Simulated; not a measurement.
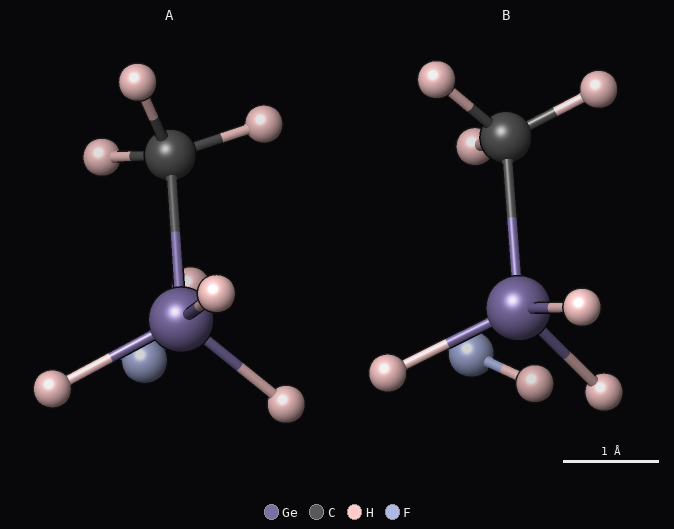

Two geometries of CH7FGe, drawn at one scale. One is the start of a relaxation, the other its converged end. Style: ball-and-stick. Shown from a free direction.

The calculation used an electronic-structure code, RKS B3LYP/def2-SVP. (no spin polarisation; force threshold 0.03 eV/Å; at most 50 steps)

Which one is relaxed?

Answer. Structure B is the relaxed one. The run was meant to prepare an end point of a later path (reaction) calculation, from a guessed geometry; whether the relaxed structure still is that end point isn't judged here. The largest move after the best rigid fit is that of an H atom, 1.04 Å. By element the largest moves are H 1.04 Å, F 0.37 Å, C 0.23 Å, Ge 0.12 Å. Among the contacts that change: Ge–H 1.540 → 1.559 Å, F–H 0.925 → 0.931 Å, Ge–H 1.549 → 1.543 Å, C–Ge 1.968 → 1.962 Å. Among the angles between lasting bonds that change: C–Ge–H 107.9° → 112.3°, Ge–C–H 112.0° → 108.3°, H–Ge–H 110.5° → 107.5°. Among other motions, groups turn about C–Ge by about 35°. The energy falls by 3.45 kcal/mol in 20 accepted moves (28 points after the start). Largest force component: 0.31 eV/Å at the start, 0.0082 eV/Å at the end. The line search rejected the trial steps at points 2, 5, 8, 12, 17, 21, 24, 27 of the run, counted from 0.

Run time: a run of the B3LYP/def2-SVP relaxation behind this (10 atoms in its input) took 58 s of wall time on 2 threads of Arm Neoverse V2, with a peak memory of 0.2 GiB. The command was `dft run input.yaml --threads 2 --pin off --max-ram 3072MiB --backend cpu --events-out ev --progress --plain --runs-dir out`. The host was shared, and the program was a development build.
